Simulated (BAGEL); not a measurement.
# CH3OSi (SMILES O=C[SiH2]): UHF/STO-3G (density fitting with qzvpp-jkfit)

What is the vertical ionisation energy of CH3OSi at UHF/STO-3G (density fitting with qzvpp-jkfit)? 

The calculation is run with BAGEL 1.2.2.

3 further runs of the same task are left out: 1 that didn't finish, 2 set aside as unsound or not needed.

## Step 1: The molecule

CH3OSi has 6 atoms, charge 0, and is taken as a doublet. SMILES: `O=C[SiH2]`. The coordinates come from a GFN2-xTB relaxation.

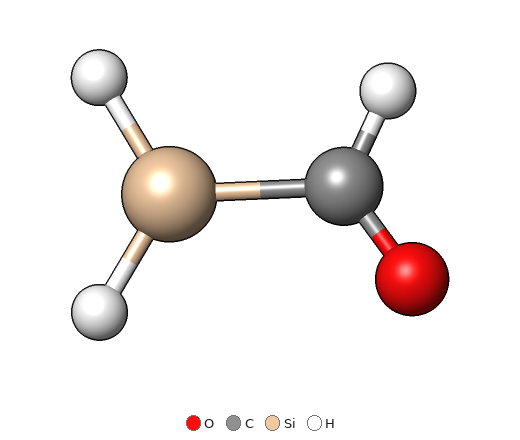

Viewed from a chosen angle; oxygen red, carbon grey, silicon light orange, hydrogen white.

## Step 2: The energy at UHF/STO-3G (density fitting with qzvpp-jkfit)

File input.json:

```json
{ "bagel": [

{
  "title": "molecule",
  "basis": "sto-3g",
  "df_basis": "qzvpp-jkfit",
  "angstrom": true,
  "geometry": [
    { "atom": "O", "xyz": [      -0.405500,      -1.673820,       0.915670 ] },
    { "atom": "C", "xyz": [      -0.242670,      -0.939410,      -0.057320 ] },
    { "atom": "Si", "xyz": [       0.219510,       0.844060,       0.059210 ] },
    { "atom": "H", "xyz": [      -0.377500,      -1.353030,      -1.078150 ] },
    { "atom": "H", "xyz": [       0.382310,       1.607150,      -1.165410 ] },
    { "atom": "H", "xyz": [       0.423850,       1.515060,       1.325990 ] }
  ]
},

{ "title": "uhf", "nopen": 1 },

{ "title": "print", "file": "orbitals.molden", "orbitals": true }

]}
```

Started as:

```bash
$ BAGEL_NUM_THREADS=1 BAGEL input.json > input.out
```

Standard output:

```text
* using 1 threads per process

  ===============================================================
  ===============================================================

  *** Geometry ***

  { "atom" : "O", "xyz" : [     -0.766284,     -3.163061,      1.730366 ] },
  { "atom" : "C", "xyz" : [     -0.458580,     -1.775228,     -0.108319 ] },
  { "atom" : "Si", "xyz" : [      0.414814,      1.595042,      0.111891 ] },
  { "atom" : "H", "xyz" : [     -0.713372,     -2.556856,     -2.037408 ] },
  { "atom" : "H", "xyz" : [      0.722461,      3.037073,     -2.202306 ] },
  { "atom" : "H", "xyz" : [      0.800960,      2.863048,      2.505758 ] },

  Number of auxiliary basis functions:      334

  Since a DF basis is specified, we compute 2- and 3-index integrals:
    o Being stored without compression. Storage requirement is 0.001 GB

  Number of basis functions:       22
  Number of electrons      :       31

    * METHOD: MOLECULE                             0.11

  *** Open-shell HF ***

  === Nuclear Repulsion ===
    89.5907003125

      * DIIS with orbital gradients will be used.

  === UHF iteration (sto-3g) ===
      0       -398.31179819          0.05400599           0.02
      1       -398.40352131          0.04659091           0.02
      2       -398.45565417          0.02887721           0.02
      3       -398.48459906          0.00317452           0.02
      4       -398.49016190          0.00178629           0.02
      5       -398.49390893          0.00113797           0.02
      6       -398.49678577          0.00100728           0.02
      7       -398.50013751          0.00091871           0.02
      8       -398.50309835          0.00085490           0.02
      9       -398.50470216          0.00019739           0.02
     10       -398.50476010          0.00005929           0.02
     11       -398.50476400          0.00002103           0.02
     12       -398.50476389          0.00001761           0.02
     13       -398.50476474          0.00000278           0.02
     14       -398.50476478          0.00000086           0.02
     15       -398.50476479          0.00000028           0.02
     16       -398.50476479          0.00000019           0.02
     17       -398.50476479          0.00000012           0.02
     18       -398.50476479          0.00000010           0.02
     19       -398.50476479          0.00000007           0.02
     20       -398.50476479          0.00000003           0.02
     21       -398.50476479          0.00000002           0.02
     22       -398.50476479          0.00000000           0.02
    * SCF iteration converged.

    * S^2 (UHF) is 1.0812

    * Permanent dipole moment:
           (   -0.126074,    -0.529495,     0.378900) a.u.

    * METHOD: UHF                                  0.47

    * METHOD: PRINT                                0.00

  ===============================================================
```

It took 0.75 s on 1 thread of Arm Neoverse N1, shared host; peak memory 0.083 GiB.

## Step 3: The singlet cation

File input.json:

```json
{ "bagel" : [

{
  "title" : "molecule",
  "basis" : "sto-3g",
  "df_basis" : "qzvpp-jkfit",
  "angstrom" : true,
  "geometry" : [
    { "atom" : "O", "xyz" : [      -0.405500,      -1.673820,       0.915670 ] },
    { "atom" : "C", "xyz" : [      -0.242670,      -0.939410,      -0.057320 ] },
    { "atom" : "Si", "xyz" : [       0.219510,       0.844060,       0.059210 ] },
    { "atom" : "H", "xyz" : [      -0.377500,      -1.353030,      -1.078150 ] },
    { "atom" : "H", "xyz" : [       0.382310,       1.607150,      -1.165410 ] },
    { "atom" : "H", "xyz" : [       0.423850,       1.515060,       1.325990 ] }
  ]
},

{
  "title" : "hf",
  "charge" : 1
},

{
  "title" : "print",
  "file" : "orbitals.molden",
  "orbitals" : true
}

]}
```

Started as:

```bash
$ BAGEL_NUM_THREADS=1 BAGEL input.json > input.out
```

Standard output:

```text
* using 1 threads per process

  ===============================================================
  ===============================================================

  *** Geometry ***

  { "atom" : "O", "xyz" : [     -0.766284,     -3.163061,      1.730366 ] },
  { "atom" : "C", "xyz" : [     -0.458580,     -1.775228,     -0.108319 ] },
  { "atom" : "Si", "xyz" : [      0.414814,      1.595042,      0.111891 ] },
  { "atom" : "H", "xyz" : [     -0.713372,     -2.556856,     -2.037408 ] },
  { "atom" : "H", "xyz" : [      0.722461,      3.037073,     -2.202306 ] },
  { "atom" : "H", "xyz" : [      0.800960,      2.863048,      2.505758 ] },

  Number of auxiliary basis functions:      334

  Since a DF basis is specified, we compute 2- and 3-index integrals:
    o Being stored without compression. Storage requirement is 0.001 GB

  Number of basis functions:       22
  Number of electrons      :       31

    * METHOD: MOLECULE                             0.11

  *** RHF ***

  === Nuclear Repulsion ===
    89.5907003125

      * DIIS with orbital gradients will be used.

  === RHF iteration (sto-3g) ===
      0       -398.11363689          0.03733913           0.01
      1       -398.20494448          0.03107183           0.01
      2       -398.30955979          0.00300327           0.01
      3       -398.31272226          0.00124536           0.01
      4       -398.31335674          0.00032531           0.01
      5       -398.31339832          0.00005816           0.01
      6       -398.31339947          0.00000828           0.01
      7       -398.31339950          0.00000132           0.01
      8       -398.31339950          0.00000046           0.01
      9       -398.31339950          0.00000012           0.01
     10       -398.31339950          0.00000008           0.01
     11       -398.31339950          0.00000005           0.01
     12       -398.31339950          0.00000001           0.01
     13       -398.31339950          0.00000000           0.01
    * SCF iteration converged.

    * Permanent dipole moment:
           (   -0.444019,    -1.788678,     0.638712) a.u.

    * METHOD: HF                                   0.20

    * METHOD: PRINT                                0.00

  ===============================================================
```

Wall time 0.46 s (1 thread of Arm Neoverse N1, shared host); peak memory 0.083 GiB.

## Step 4: Summary of results

At UHF/STO-3G (density fitting with qzvpp-jkfit):

```
                                          quantity          value
                      doublet CH3OSi: total energy  -398.50476 Eh
                     doublet CH3OSi: dipole moment         1.69 D
                              doublet CH3OSi: ⟨S²⟩          1.081
                      singlet cation: total energy  -398.31340 Eh
                       singlet cation: HOMO energy      -15.60 eV
                       singlet cation: LUMO energy       -4.05 eV
                     singlet cation: HOMO–LUMO gap       11.55 eV
vertical ionisation energy (to the singlet cation)       5.207 eV
```

**Reading.** The vertical ionisation energy comes to 5.21 eV (120 kcal/mol). Only the singlet of the ionised species was computed; a triplet could lie lower. In a minimal basis such a difference can be off by several eV, whatever the method. ⟨S²⟩ (doublet CH3OSi) is 1.08 where a pure doublet has 0.75: the reference is spin-contaminated.
